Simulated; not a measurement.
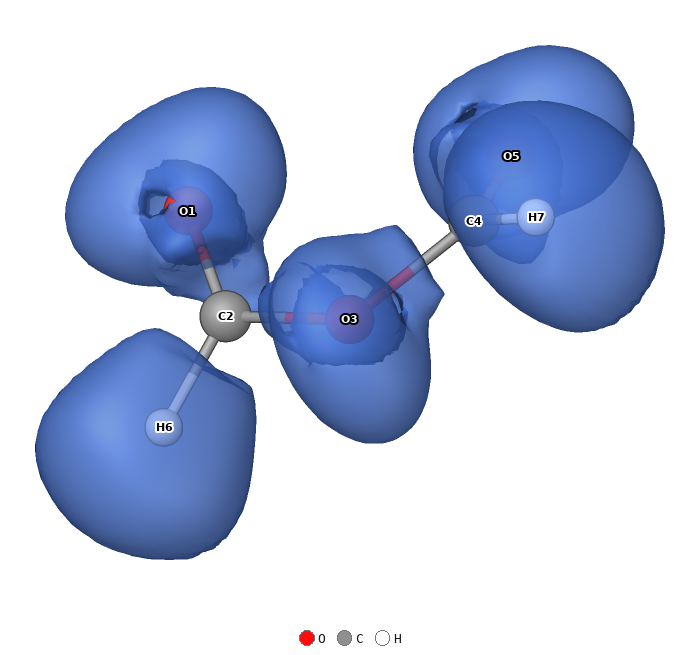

The picture shows: C$_{2}$H$_{2}$O$_{3}$ (SMILES O=COC=O). Isosurface of the electron localisation function at 0.75 (blue), seen at an oblique angle. Only the valence region is drawn (cores and ρ < 0.01 e/Å³ removed).

Geometry: PBE0-D4/def2-TZVP.

These are results of an electronic-structure code, RKS PBE0-D4/def2-TZVPP, not measurements.

```xyz
7

O     0.0322    0.4429    1.7315
C     0.2086   -0.5164    1.0646
O     0.3264   -0.5429   -0.3040
C    -0.1710    0.4633   -1.0964
O    -1.0229    1.2273   -0.8021
H     0.3569   -1.5412    1.4325
H     0.3312    0.3990   -2.0717
```

Describe the localisation domains.

Answer. The ELF exceeds this value in two regions around hydrogen nuclei and three regions on O in which the atom's valence shell and bonds are merged.

Values along some short contacts:
C–O (1.18 Å): the ELF peaks at about 0.85 between the atoms (a short, multiple covalent bond). C–H (1.10 Å): the ELF climbs to about 1 towards the hydrogen, as it does in any bond to H (an ordinary covalent bond to hydrogen).

The PBE0-D4/def2-TZVPP single point behind this (7 atoms in its input) needed 2.3 s on 2 threads of Arm Neoverse V1. The command was `dft run in.yaml --threads 2 --pin off --events-out ev --progress --plain --max-ram 4352MiB`. The host was shared, so the time is rough. The program was a development build.
